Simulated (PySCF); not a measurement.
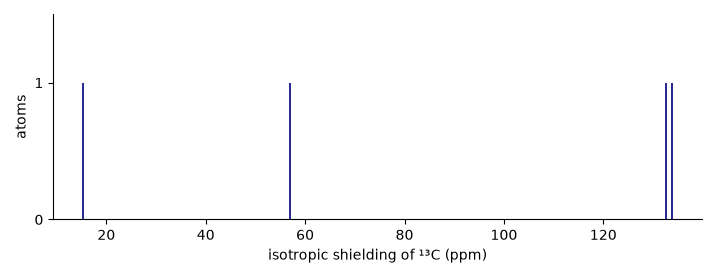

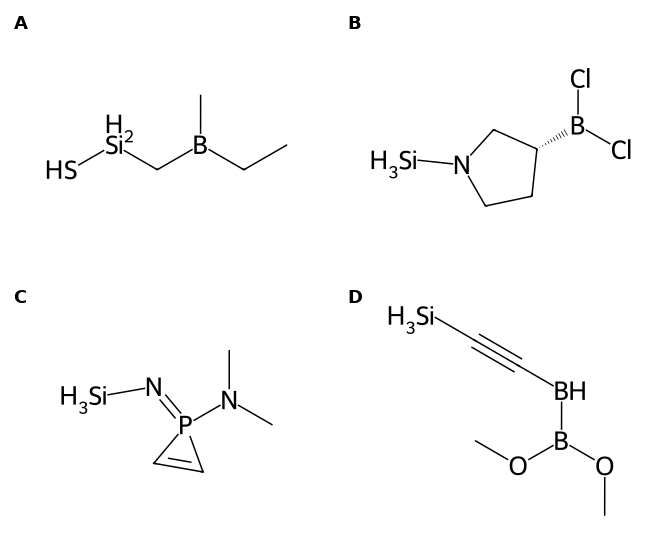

The sticks are computed shieldings of one of the molecules, for one fixed geometry (GFN2-xTB) with near-equal lines merged to their mean. Low shielding means a high chemical shift. Method: GIAO PBE0/pcSseg-1 NMR shielding, non-relativistic, gas phase (PySCF 2.14.0).

> Match the spectrum to a structure.

D, `COB(BC#C[SiH3])OC`. Its 4 C atoms give lines at 15.2, 57.0, 132.5, 133.8 ppm.

The geometry is semi-empirical. Around B, Si such bond lengths and angles can be off by a tenth of an ångström or more and by several degrees, and values that hang on the shape move with them.

Time and hardware: 4 timed runs behind this (PBE0/pcSseg-1 NMR shielding; inputs of 19 to 20 atoms) took 26 to 58 s of wall time each, on one thread of AMD EPYC 7R13 or Arm Neoverse V2. The hosts were shared, so the times are rough.
